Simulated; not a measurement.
# SiH2F: geometry relaxation

System: SiH2F, multiplicity 2.
Method: PBE0/def2-SVP, UKS.

Figures and captions count atoms from 1; the log counts them from 0 in places.

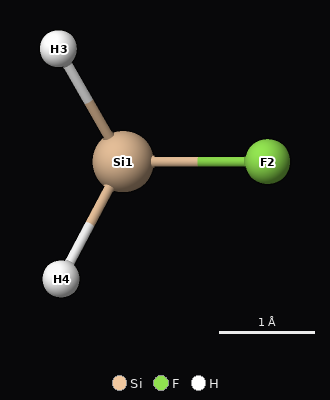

*The input geometry (ball-and-stick view, seen on its broad side; atoms are numbered from 1 in the order of the input).*

Bond lengths as drawn: F–Si 1.60 Å and H–Si 1.49 Å.

Results in brief:

| quantity | value |
| --- | --- |
| outcome | converged |
| total energy | −390.132574 hartree |
| basis functions | 42 |
| largest force | 0.002 eV/Å |
| ⟨S²⟩ | 0.751 |
| SCF solution under orbital rotations | stable |
| dipole moment | 1.41 D |
| hardware | 1 thread of Arm Neoverse N1, 54 GiB of memory available, shared host |
| wall time | 11 s |
| peak memory | 0.11 GiB |

Input file:
```yaml
crystal:
  periodic: [false, false, false]
  atoms:
    - {symbol: Si, position_ang: [0.358600, -1.109600, 0.044100]}
    - {symbol: F, position_ang: [0.281000, -1.742000, -1.428800]}
    - {symbol: H, position_ang: [1.774800, -1.164000, 0.495400]}
    - {symbol: H, position_ang: [-0.477100, -1.941900, 0.946800]}
basis:
  gaussian: {orbitals: def2-SVP}
relax: {}
magnetization: {spin_polarized: true, initial_magnetization: 1}
hamiltonian: {xc: {name: PBE0}}
```

Launch command:
```bash
dft run molecule.yaml --threads 1 --pin off --max-ram 3480MiB --events-out events.jsonl --progress --plain --runs-dir runs
```

Output:
```
The last accepted step is kept in runs//last_step.txt (removed where the run ends without a failure and the disk answers)
Functional definition: PBE0
  name "PBE0"
  parameter a = 0.25
  parameter kappa = 0.804
  parameter beta = 0.06672455060314922
  exchange = (1 - a)*pbe_x(kappa = kappa, mu = beta*pi^2/3) + a*exact_x
  correlation = pbe_c(beta = beta)
419 factors; integrals over basis functions are off by at most 2.9e-4 eV
mean field evaluation 1: about -10614.8396 eV, gradient 1.9e1 eV
mean field evaluation 2: about -10613.2791 eV, gradient 3.0e1 eV
mean field evaluation 4: about -10616.0293 eV, gradient 2.6e-1 eV
mean field evaluation 8: about -10616.0329 eV, gradient 4.9e-3 eV
mean field -10616.03294403 eV, -390.1320148876 hartree, gradient 4.5e-5 eV, S^2 0.751263; 0 other end points of the search recorded, 0 dependent functions left out
the calculation of the forces begins
reference -10616.03296386 eV, -390.1320156162 hartree; 13, 12 occupied and 29, 30 virtual orbitals, 419 factors
relax step   1: F+E_penalty+E_count = -10616.03294403 eV  Δ(F+E_penalty+E_count) = +0.000e0 eV  max|allowed force component| = 8.216e-1 eV/Å  Δτ_max = 0.0000 Å  (23 SCF iters, accepted)
these checks for a lower state are left out or cut short: starts, cluster_reference, orbital_swaps, neighbouring_geometries, increment
419 factors; integrals over basis functions are off by at most 3.0e-4 eV
mean field evaluation 16: about -10616.0407 eV, gradient 6.8e-3 eV
mean field -10616.04348654 eV, -390.1324023176 hartree, gradient 4.9e-5 eV, S^2 0.751275; 0 other end points of the search recorded, 0 dependent functions left out
the calculation of the forces begins
reference -10616.04350646 eV, -390.1324030498 hartree; 13, 12 occupied and 29, 30 virtual orbitals, 419 factors
relax step   2: F+E_penalty+E_count = -10616.04348654 eV  Δ(F+E_penalty+E_count) = -1.054e-2 eV  max|allowed force component| = 4.151e-1 eV/Å  Δτ_max = 0.0306 Å  (25 SCF iters, accepted)
these checks for a lower state are left out or cut short: starts, cluster_reference, orbital_swaps, neighbouring_geometries, increment
419 factors; integrals over basis functions are off by at most 3.0e-4 eV
mean field -10616.04767645 eV, -390.1325562941 hartree, gradient 5.2e-5 eV, S^2 0.751274; 0 other end points of the search recorded, 0 dependent functions left out
the calculation of the forces begins
reference -10616.04769629 eV, -390.1325570229 hartree; 13, 12 occupied and 29, 30 virtual orbitals, 419 factors
relax step   3: F+E_penalty+E_count = -10616.04767645 eV  Δ(F+E_penalty+E_count) = -4.190e-3 eV  max|allowed force component| = 1.414e-1 eV/Å  Δτ_max = 0.0106 Å  (24 SCF iters, accepted)
these checks for a lower state are left out or cut short: starts, cluster_reference, orbital_swaps, neighbouring_geometries, increment
419 factors; integrals over basis functions are off by at most 3.0e-4 eV
mean field -10616.04813587 eV, -390.1325731773 hartree, gradient 1.3e-5 eV, S^2 0.751275; 0 other end points of the search recorded, 0 dependent functions left out
the calculation of the forces begins
reference -10616.04815566 eV, -390.1325739047 hartree; 13, 12 occupied and 29, 30 virtual orbitals, 419 factors
relax step   4: F+E_penalty+E_count = -10616.04813587 eV  Δ(F+E_penalty+E_count) = -4.594e-4 eV  max|allowed force component| = 1.127e-2 eV/Å  Δτ_max = 0.0036 Å  (23 SCF iters, accepted)
these checks for a lower state are left out or cut short: starts, cluster_reference, orbital_swaps, neighbouring_geometries, increment
419 factors; integrals over basis functions are off by at most 3.0e-4 eV
mean field evaluation 32: about -10616.0481 eV, gradient 1.5e-2 eV
mean field -10616.04814121 eV, -390.1325733734 hartree, gradient 1.6e-5 eV, S^2 0.751275; 0 other end points of the search recorded, 0 dependent functions left out
the calculation of the forces begins
reference -10616.04816099 eV, -390.1325741007 hartree; 13, 12 occupied and 29, 30 virtual orbitals, 419 factors
relax step   5: F+E_penalty+E_count = -10616.04814121 eV  Δ(F+E_penalty+E_count) = -5.337e-6 eV  max|allowed force component| = 1.609e-3 eV/Å  Δτ_max = 0.0004 Å  (17 SCF iters, accepted)
```

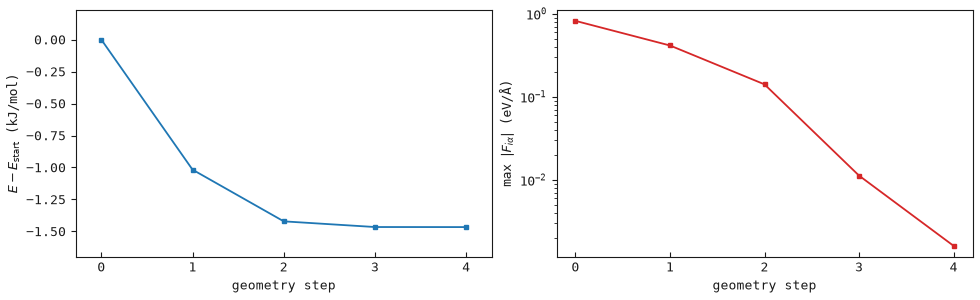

*Progress of the relaxation, step by step (the first geometry is step 0 here and step 1 in the log).*

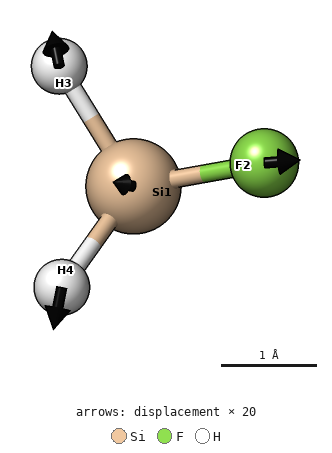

*The starting structure with the displacements as black arrows, magnified 20 times (ball-and-stick view, seen at a tilt). The two geometries are laid on each other by the best rigid fit.*

The energy falls by 1.47 kJ/mol in 4 geometry steps. Largest force component: 0.82 eV/Å at the start, 0.0016 eV/Å at the end. The atom that moves furthest after the best rigid fit is H4 (0.023 Å). By element the largest moves are H 0.023 Å, F 0.020 Å, Si 0.013 Å. Among the contacts that change: Si1–F2 1.605 → 1.629 Å, Si1–H3 1.487 → 1.497 Å. (Atoms are counted from 1 in the order of the input.)

```
419 factors; integrals over basis functions are off by at most 3.0e-4 eV
mean field -10616.04814121 eV, -390.1325733734 hartree, gradient 1.6e-5 eV, S^2 0.751275; 1 other end points of the search recorded, 0 dependent functions left out
the calculation of the forces begins
reference -10616.04816099 eV, -390.1325741007 hartree; 13, 12 occupied and 29, 30 virtual orbitals, 419 factors
Total energy: -10616.04816099 eV, -390.1325741007 hartree
Atom 0 at     0.363667    -1.117389     0.053533 Å, force     0.000402    -0.000070     0.001609 eV/Å
Atom 1 at     0.278022    -1.743118    -1.448325 Å, force     0.000276    -0.000202     0.001046 eV/Å
Atom 2 at     1.793783    -1.152545     0.495826 Å, force    -0.000138     0.000216    -0.001379 eV/Å
Atom 3 at    -0.498172    -1.944448     0.956466 Å, force    -0.000540     0.000056    -0.001275 eV/Å
Dipole moment:     0.012808     0.119050     0.268396 e Å
```

Trajectory as extended XYZ (Å, eV, eV/Å), 5 frames, from step=1 to step=5:
```
4
Properties=species:S:1:pos:R:3:forces:R:3 step=1 energy=-10616.03294
Si    0.3586   -1.1096    0.0441    0.0549   0.3079   0.6383
F     0.2810   -1.7420   -1.4288   -0.0612  -0.2986  -0.8216
H     1.7748   -1.1640    0.4954    0.2018   0.0709   0.0418
H    -0.4771   -1.9419    0.9468   -0.1956  -0.0801   0.1415
4
Properties=species:S:1:pos:R:3:forces:R:3 step=2 energy=-10616.04349
Si    0.3682   -1.1310    0.0530   -0.0236   0.3183   0.3858
F     0.2774   -1.7378   -1.4414   -0.0110  -0.2087  -0.4151
H     1.7985   -1.1461    0.4915    0.0060  -0.0570   0.0142
H    -0.5068   -1.9426    0.9544    0.0286  -0.0526   0.0151
4
Properties=species:S:1:pos:R:3:forces:R:3 step=3 energy=-10616.04768
Si    0.3647   -1.1210    0.0526   -0.0028   0.0965   0.1407
F     0.2778   -1.7415   -1.4462   -0.0041  -0.0700  -0.1414
H     1.7946   -1.1511    0.4950    0.0018  -0.0134  -0.0001
H    -0.4998   -1.9439    0.9561    0.0052  -0.0131   0.0007
4
Properties=species:S:1:pos:R:3:forces:R:3 step=4 energy=-10616.04814
Si    0.3637   -1.1176    0.0531    0.0013   0.0024   0.0113
F     0.2779   -1.7430   -1.4487    0.0008  -0.0031  -0.0013
H     1.7937   -1.1525    0.4962   -0.0029  -0.0003  -0.0046
H    -0.4980   -1.9444    0.9568    0.0008   0.0010  -0.0054
4
Properties=species:S:1:pos:R:3:forces:R:3 step=5 energy=-10616.04814
Si    0.3637   -1.1174    0.0535    0.0004  -0.0001   0.0016
F     0.2780   -1.7431   -1.4483    0.0003  -0.0002   0.0010
H     1.7938   -1.1525    0.4958   -0.0001   0.0002  -0.0014
H    -0.4982   -1.9444    0.9565   -0.0005   0.0001  -0.0013
```

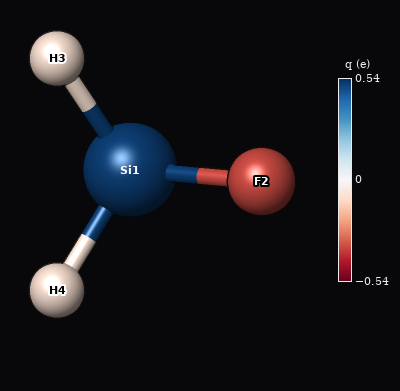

*Mulliken charges, as the colour of each atom (ball-and-stick view, seen at an oblique angle; atoms are numbered from 1 in the order of the input).*

By element: Si +0.51, F −0.35 and H −0.08 e.
